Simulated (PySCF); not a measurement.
**Excited-state calculation of C$_{2}$H$_{5}$BrSi**

- system: C$_{2}$H$_{5}$BrSi, SMILES C=C[SiH2]Br
- method: CIS/aug-cc-pVDZ, RHF (PySCF 2.14.0)

The geometry comes from this level: PBE0-D4/def2-TZVP.

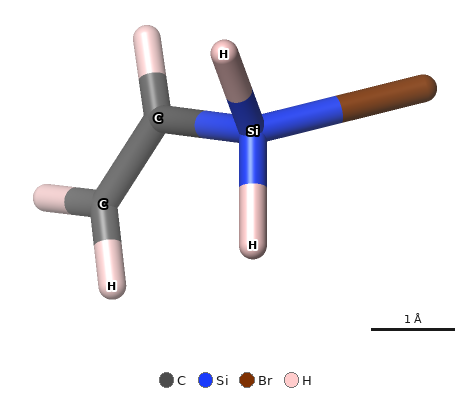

Fig. 1: The structure (stick view, seen at a tilt).

Input file (run.py)
```python
from pyscf import gto, scf, tdscf

mol = gto.Mole()
mol.atom = [
    ('C', (-0.405800, 1.503800, -0.203200)),
    ('C', (0.453600, 0.497400, -0.339700)),
    ('Si', (0.141700, -1.157500, 0.421400)),
    ('Br', (-0.025700, -2.710900, -1.167900)),
    ('H', (-1.333400, 1.391900, 0.351400)),
    ('H', (-0.224600, 2.482300, -0.638800)),
    ('H', (1.365200, 0.657100, -0.912000)),
    ('H', (1.255000, -1.586100, 1.301400)),
    ('H', (-1.137400, -1.124500, 1.170100)),
]
mol.verbose = 3
mol.basis = 'aug-cc-pvdz'
mol.max_memory = 1860
mol.build()

hf = scf.RHF(mol)
hf.conv_tol = 1e-10
hf.kernel()
if not hf.converged:
    hf = hf.newton().run(hf.mo_coeff, hf.mo_occ)

e_tot = hf.e_tot
print('E = %.10f Eh' % e_tot)

td = tdscf.TDA(hf)
td.nstates = 3
td.kernel()
td.analyze()
roots = td.e * 27.211386
osc = td.oscillator_strength()
print('state   eV      nm      f')
for i, (w, f) in enumerate(zip(roots, osc), 1):
    print('%3d %9.4f %8.1f %9.5f' % (i, w, 1239.842 / w, f))
```

Launch command:
```bash
OMP_NUM_THREADS=1 python run.py
```

What the program printed
```
converged SCF energy = -2940.00401657303
E = -2940.0040165730 Eh
Excitation energies (eV)
[7.38985598 7.55103982 7.65238268]

** Singlet excitation energies and oscillator strengths **
state   eV      nm      f
  1    7.3899    167.8   0.49679
  2    7.5510    164.2   0.07338
  3    7.6524    162.0   0.13470
```

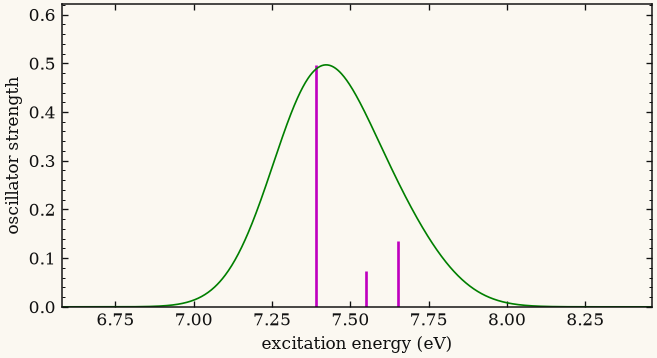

Fig. 2: Computed excitations as sticks (degenerate states added up, dark ones marked on the axis), with a Gaussian envelope of 0.35 eV full width at half maximum, scaled to the tallest. Of the 3 states the lowest lies at 7.39 eV (f = 0.497); the strongest line is at 7.39 eV, or 168 nm (f = 0.497).

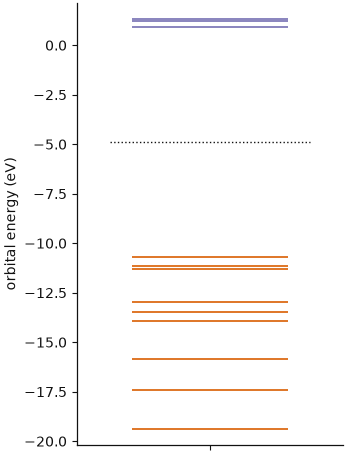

Fig. 3: Orbital energies near the frontier (SCF reference); the dotted line parts filled from empty levels, and levels within 0.02 eV of each other stand side by side. Highest filled −10.69 eV, lowest empty 0.93 eV, 11.62 eV apart.

Summary

- outcome: converged
- total energy: −2940.004017 hartree
- basis functions: 154
- HOMO of the SCF reference: −10.69 eV
- LUMO of the SCF reference: 0.93 eV
- lowest excitation: 7.39 eV
- hardware: 1 thread of Arm Neoverse V1, 24 GiB of memory available, shared host
- wall time: 1.9 min
- peak memory: 0.71 GiB
